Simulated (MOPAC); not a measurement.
**BBrCl2: frequency calculation**

- system: BBrCl2, SMILES ClB(Cl)Br
- method: PM6-DH2X, closed shell, dispersion DH2X (MOPAC 23.2.5)

The geometry was optimised with PM6-DH2X.

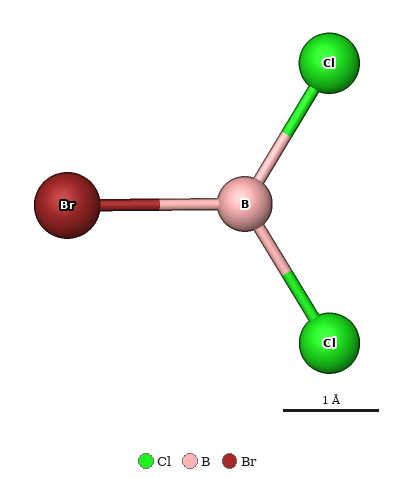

Figure 1. The structure (ball-and-stick view, seen at a tilt). Bond lengths as drawn: B–Br 1.91 Å and B–Cl 1.73 Å.

Results in brief

| quantity | value |
| --- | --- |
| outcome | converged |
| heat of formation | −74.45 kcal/mol |
| basis functions | 31 |
| zero-point energy | 0.006751 hartree |
| wavenumbers, lowest and highest | 178 and 942 cm⁻¹ |
| hardware | 1 thread of Arm Neoverse V2, 24 GiB of memory available, shared host |
| peak memory | 0.09 GiB |

Notes

MOPAC's energies along a path are heats of formation.

The input (job.mop)
```
PM6-DH2X THERMO(200,600,200) FORCE AUX(PRECISION=6) T=10M THREADS=1
BBrCl2 charge 0
ClB(Cl)Br
Cl     0.600503 1     0.627873 1     1.504659 1
B      0.027970 1    -0.030849 1     0.007845 1
Cl     0.451221 1    -1.676949 1    -0.329185 1
Br    -1.016430 1     1.003934 1    -1.208200 1
```

Launch command:
```bash
mopac job.mop
```

What the program printed
```
MOPAC v23.2.5
PM6-DH2X CALCULATION RESULTS

 *  PM6-DH2X   - CORRECT DISPERSION, HALOGEN AND HYDROGEN BOND TERMS USING PM6-DH2X
 *  FORCE      - FORCE CALCULATION SPECIFIED
 *  THREADS=1  - MULTI-THREADING NOT USED
 *  AUX        - OUTPUT AUXILIARY INFORMATION
 *  THERMO     - THERMODYNAMIC QUANTITIES TO BE CALCULATED
PM6-DH2X THERMO(200,600,200) FORCE AUX(PRECISION=6) T=10M THREADS=1
 BBrCl2 charge 0
 ClB(Cl)Br
   ATOM   CHEMICAL          X               Y               Z
  NUMBER   SYMBOL      (ANGSTROMS)     (ANGSTROMS)     (ANGSTROMS)

     1      Cl          0.60050300  *   0.62787300  *   1.50465900  *
     2       B          0.02797000  *  -0.03084900  *   0.00784500  *
     3      Cl          0.45122100  *  -1.67694900  *  -0.32918500  *
     4      Br         -1.01643000  *   1.00393400  *  -1.20820000  *

          CARTESIAN COORDINATES

    NO.       ATOM           X           Y           Z

     1        Cl          0.6005      0.6279      1.5047
     2         B          0.0280     -0.0308      0.0078
     3        Cl          0.4512     -1.6769     -0.3292
     4        Br         -1.0164      1.0039     -1.2082

           Empirical Formula: Cl2 B Br  =     4 atoms

      MOLECULAR POINT GROUP   :   C2v

      RHF CALCULATION, NO. OF DOUBLY OCCUPIED LEVELS = 12

          HEAT OF FORMATION =     -74.449300 KCALS/MOLE

          CARTESIAN COORDINATE DERIVATIVES

   NUMBER  ATOM         X            Y            Z

     1      Cl      0.022644     0.008376     0.005484
     2       B     -0.027318    -0.013100    -0.016200
     3      Cl      0.000032    -0.010281     0.005485
     4      Br      0.004631     0.014993     0.005229

 DIPOLE           X         Y         Z       TOTAL
 POINT-CHG.    -0.266     0.430    -0.000     0.506
 HYBRID         0.152    -0.246    -0.000     0.289
 SUM           -0.114     0.184    -0.000     0.217

          GRADIENT NORM =   0.04693

          MOLECULAR WEIGHT =  161.62

          ROTATIONAL CONSTANTS IN CM(-1)

          A =    0.10934034   B =    0.05586948   C =    0.03697594

           PRINCIPAL MOMENTS OF INERTIA IN UNITS OF 10**(-40)*GRAM-CM**2

          A =      256.0149   B =      501.0383   C =      757.0532

          ORIENTATION OF MOLECULE IN FORCE CALCULATION

    NO.       ATOM         X         Y         Z

     1         Cl      -2.0185    0.4629   -0.0002
     2          B      -0.2859    0.4629   -0.0002
     3         Cl       0.4912    2.0116   -0.0002
     4         Br       0.7163   -1.1606    0.0002

    FIRST DERIVATIVES WILL BE USED IN THE CALCULATION OF SECOND DERIVATIVES

          ESTIMATED TIME TO COMPLETE CALCULATION =        0.19 SECONDS

    FOR POINT-GROUP C2v  THERE ARE   4 UNIQUE SYMMETRY FUNCTIONS.

 STEP:   1 TIME =     0.01 SECS, INTEGRAL =      0.01 TIME LEFT:    599.99
 STEP:   2 TIME =     0.01 SECS, INTEGRAL =      0.02 TIME LEFT:    599.98
 STEP:   3 TIME =     0.01 SECS, INTEGRAL =      0.02 TIME LEFT:    599.98
 STEP:   4 TIME =     0.01 SECS, INTEGRAL =      0.03 TIME LEFT:    599.97
 STEP:   5 TIME =     0.01 SECS, INTEGRAL =      0.04 TIME LEFT:    599.96
 STEP:   6 TIME =     0.01 SECS, INTEGRAL =      0.05 TIME LEFT:    599.95
 STEP:   7                       INTEGRAL =      0.05 TIME LEFT:    599.95
 STEP:   8                       INTEGRAL =      0.05 TIME LEFT:    599.95
 STEP:   9                       INTEGRAL =      0.05 TIME LEFT:    599.95
 STEP:  10 TIME =     0.01 SECS, INTEGRAL =      0.05 TIME LEFT:    599.95
 STEP:  11 TIME =     0.01 SECS, INTEGRAL =      0.06 TIME LEFT:    599.94
 STEP:  12 TIME =     0.01 SECS, INTEGRAL =      0.07 TIME LEFT:    599.93

(To convert to Hartree/Bohr^2, multiply by (10^(-21) x N x a0^2)/(4.184 x 627.51) =  0.0642)

           FORCE MATRIX IN MILLIDYNES/ANGSTROM

                 Cl  1       B  2      Cl  3      Br  4
 ------------------------------------------------------
    Cl    1   3.915228
     B    2   3.149680   6.345684
    Cl    3   0.637162   3.148558   3.915228
    Br    4   0.446415   2.227505   0.446601   2.882808

          HEAT OF FORMATION =     -74.449300 KCALS/MOLE

          ZERO POINT ENERGY       4.236 KCAL/MOL

           NORMAL COORDINATE ANALYSIS (Total motion = 1 Angstrom)

   Root No.       1         2         3         4         5         6

                 1 B2      1 A1      1 B1      2 A1      3 A1      2 B2

                 178.2     196.1     380.7     399.8     866.6     942.1

           1    0.2399    0.0514    0.0000    0.3117    0.1070   -0.1298
           2   -0.1713    0.3251   -0.0000    0.0389   -0.0026   -0.0016
           3    0.0000   -0.0000   -0.0826    0.0000    0.0000    0.0000
           4    0.2317    0.0730   -0.0001    0.1184   -0.3876    0.6289
           5    0.1430   -0.1182    0.0001   -0.1917    0.6279    0.3883
           6   -0.0000    0.0000    0.7999    0.0000   -0.0001   -0.0000
           7   -0.0457   -0.3137    0.0000   -0.1746   -0.0457   -0.0596
           8    0.2912    0.0998   -0.0000   -0.2612   -0.0968   -0.1154
           9   -0.0000   -0.0000   -0.0826    0.0000    0.0000   -0.0000
          10   -0.1175    0.1065    0.0000   -0.0769    0.0252   -0.0011
          11   -0.0726   -0.1725   -0.0000    0.1246   -0.0408   -0.0007
          12    0.0000    0.0000   -0.0349   -0.0000    0.0000    0.0000

           MASS-WEIGHTED COORDINATE ANALYSIS (NORMAL COORDINATES)

   Root No.       1         2         3         4         5         6

                 1 B2      1 A1      1 B1      2 A1      3 A1      2 B2

                 178.2     196.1     380.7     399.8     866.6     942.1

           1    0.4903    0.0915    0.0000    0.6100    0.2429   -0.2901
           2   -0.3502    0.5791   -0.0000    0.0762   -0.0059   -0.0035
           3    0.0001   -0.0001   -0.1796    0.0000    0.0000    0.0000
           4    0.2615    0.0718   -0.0001    0.1279   -0.4858    0.7760
           5    0.1614   -0.1162    0.0001   -0.2072    0.7869    0.4791
           6   -0.0000    0.0000    0.9605    0.0000   -0.0001   -0.0000
           7   -0.0933   -0.5587    0.0000   -0.3416   -0.1036   -0.1331
           8    0.5952    0.1777   -0.0000   -0.5111   -0.2198   -0.2578
           9   -0.0001   -0.0001   -0.1795    0.0000    0.0000   -0.0000
          10   -0.3606    0.2848    0.0000   -0.2258    0.0859   -0.0035
          11   -0.2226   -0.4613   -0.0000    0.3659   -0.1391   -0.0022
          12    0.0000    0.0001   -0.1141   -0.0001    0.0000    0.0000

          DESCRIPTION OF VIBRATIONS

 VIBRATION          1    1B2         ATOM PAIR     ENERGY CONTRIBUTION    RADIAL
 FREQUENCY           178.16         Cl1 -- Cl3         +24.5% (165.9%)      0.0%
 TRANSITION DIPOLE   0.6878         B 2 -- Br4         +20.5% (151.6%)      0.0%
 TRAVEL (Ang.)       0.1775         Cl3 -- Br4         +14.1% (126.0%)     85.8%
 REDUCED MASS       12.0162         Cl1 -- Br4         +14.1% (126.0%)     85.8%
 EFFECTIVE MASS     54.3103         Cl1 -- B 2         +13.4% (122.6%)     16.7%
 FORCE CONSTANT      0.2247         B 2 -- Cl3         +13.4% (122.6%)     16.6%

 VIBRATION          2    1A1         ATOM PAIR     ENERGY CONTRIBUTION    RADIAL
 FREQUENCY           196.09         Cl1 -- Br4         +22.0% ( 86.3%)     43.4%
 TRANSITION DIPOLE   0.9544         Cl3 -- Br4         +22.0% ( 86.3%)     43.4%
 TRAVEL (Ang.)       0.1500         Cl1 -- Cl3         +19.7% ( 81.6%)    100.0%
 REDUCED MASS       15.2841         Cl1 -- B 2         +13.9% ( 68.6%)      0.1%
 EFFECTIVE MASS     55.6148         B 2 -- Cl3         +13.9% ( 68.6%)      0.1%
 FORCE CONSTANT      0.3463

 VIBRATION          3    1B1         ATOM PAIR     ENERGY CONTRIBUTION    RADIAL
 FREQUENCY           380.73         Cl1 -- B 2         +33.7% ( 95.5%)      0.0%
 TRANSITION DIPOLE   1.0327         B 2 -- Cl3         +33.7% ( 95.5%)      0.0%
 TRAVEL (Ang.)       0.1381         B 2 -- Br4         +32.3% ( 93.6%)      0.0%
 REDUCED MASS        9.2868         Cl1 -- Cl3          +0.2% (  6.5%)      0.0%
 EFFECTIVE MASS     12.4843
 FORCE CONSTANT      0.7931

 VIBRATION          4    2A1         ATOM PAIR     ENERGY CONTRIBUTION    RADIAL
 FREQUENCY           399.78         Cl1 -- Cl3         +29.4% ( 99.5%)    100.0%
 TRANSITION DIPOLE   1.0341         Cl3 -- Br4         +16.0% ( 73.4%)     96.0%
 TRAVEL (Ang.)       0.1144         Cl1 -- Br4         +16.0% ( 73.4%)     96.0%
 REDUCED MASS       12.8964         B 2 -- Br4         +14.2% ( 69.2%)    100.0%
 EFFECTIVE MASS     41.1630         B 2 -- Cl3         +12.2% ( 64.2%)     74.3%
 FORCE CONSTANT      1.2144         Cl1 -- B 2         +12.2% ( 64.2%)     74.3%

 VIBRATION          5    3A1         ATOM PAIR     ENERGY CONTRIBUTION    RADIAL
 FREQUENCY           866.57         B 2 -- Cl3         +33.1% ( 91.9%)     45.8%
 TRANSITION DIPOLE   6.8368         Cl1 -- B 2         +33.1% ( 91.9%)     45.8%
 TRAVEL (Ang.)       0.0974         B 2 -- Br4         +31.2% ( 89.2%)    100.0%
 REDUCED MASS        8.2100         Cl1 -- Cl3          +1.3% ( 18.1%)    100.0%
 EFFECTIVE MASS     14.1419
 FORCE CONSTANT      3.6324

 VIBRATION          6    2B2         ATOM PAIR     ENERGY CONTRIBUTION    RADIAL
 FREQUENCY           942.09         B 2 -- Cl3         +34.5% ( 92.2%)     83.0%
 TRANSITION DIPOLE   7.1991         Cl1 -- B 2         +34.5% ( 92.2%)     83.0%
 TRAVEL (Ang.)       0.0947         B 2 -- Br4         +28.2% ( 83.3%)      0.0%
 REDUCED MASS        7.9791         Cl1 -- Cl3          +1.3% ( 17.7%)      0.0%
 EFFECTIVE MASS     13.9830
 FORCE CONSTANT      4.1725

      SYMMETRY NUMBER FOR POINT-GROUP C2v =  2

          SYSTEM IS A GROUND STATE

 ClB(Cl)Br
 BBrCl2 charge 0

          MOLECULE IS NOT LINEAR

          THERE ARE  6 GENUINE VIBRATIONS IN THIS SYSTEM
          THIS THERMODYNAMICS CALCULATION IS LIMITED TO
          MOLECULES WHICH HAVE NO INTERNAL ROTATIONS

                    CALCULATED THERMODYNAMIC PROPERTIES
                                          *
   TEMP. (K)   PARTITION FUNCTION   H.O.F.    ENTHALPY  HEAT CAPACITY ENTROPY
                                   KCAL/MOL   CAL/MOLE    CAL/K/MOL  CAL/K/MOL

 298.00  VIB.     0.4044D+01                  1196.1638     7.6864     6.7904
         ROT.     0.1758D+06                   888.2803     2.9808    26.9801
         INT.     0.7108D+06                  2084.4441    10.6672    33.7705
         TRA.     0.1986D+28                  1480.4672     4.9680    41.1468
         TOT.                      -74.449    3564.9113    15.6352    74.9173

 200.00  VIB.     0.2081D+01                   528.0938     5.8223     4.0966
         ROT.     0.9664D+05                   596.1613     2.9808    25.7914
         INT.     0.2011D+06                  1124.2550     8.8031    29.8881
         TRA.     0.1092D+28                   993.6021     4.9680    39.1657
         TOT.                      -75.896    2117.8572    13.7711    69.0537

 400.00  VIB.     0.7952D+01                  2050.3149     8.9698     9.2462
         ROT.     0.2733D+06                  1192.3226     2.9808    27.8576
         INT.     0.2174D+07                  3242.6374    11.9506    37.1038
         TRA.     0.3089D+28                  1987.2043     4.9680    42.6092
         TOT.                      -72.784    5229.8417    16.9186    79.7131

 600.00  VIB.     0.2651D+02                  3998.7558    10.3290    13.1778
         ROT.     0.5022D+06                  1788.4838     2.9808    29.0662
         INT.     0.1331D+08                  5787.2396    13.3098    42.2440
         TRA.     0.5675D+28                  2980.8064     4.9680    44.6236
         TOT.                      -69.246    8768.0460    18.2779    86.8676

   *: NOTE: HEATS OF FORMATION ARE RELATIVE TO THE
            ELEMENTS IN THEIR STANDARD STATE AT 298K
              (=  Standard Enthalpy of Formation).

            Hvib:  Zero-point energy is not included.
                   frequencies of less than zero cm-1 are not included.
            Hrot = (3/2)RT
            Htra = (3/2)RT + pV = (5/2)RT

            Heat capacity is Cp, not Cv

           FORCE CONSTANT IN CARTESIAN COORDINATES (Millidynes/A)

    ATOM   CHEMICAL       X               Y               Z
   NUMBER   SYMBOL  FORCE CONSTANT  FORCE CONSTANT  FORCE CONSTANT

      1      Cl        3.893861        0.371048        0.098472
      2       B        4.564340        4.311042        0.851679
      3      Cl        1.142872        3.122037        0.098472
      4      Br        0.986657        2.151330        0.089614

 *                    *
 * JOB ENDED NORMALLY *
 *                    *

 TOTAL JOB TIME:             0.09 SECONDS

 == MOPAC DONE ==
```

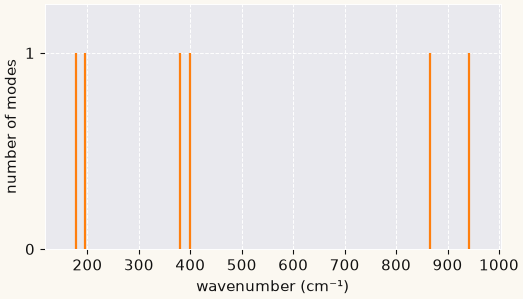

Figure 2. Harmonic vibrational wavenumbers from the force constants; neighbouring modes closer than 3 cm⁻¹ are counted in one stick. 6 modes from 178 to 942 cm⁻¹, none imaginary.
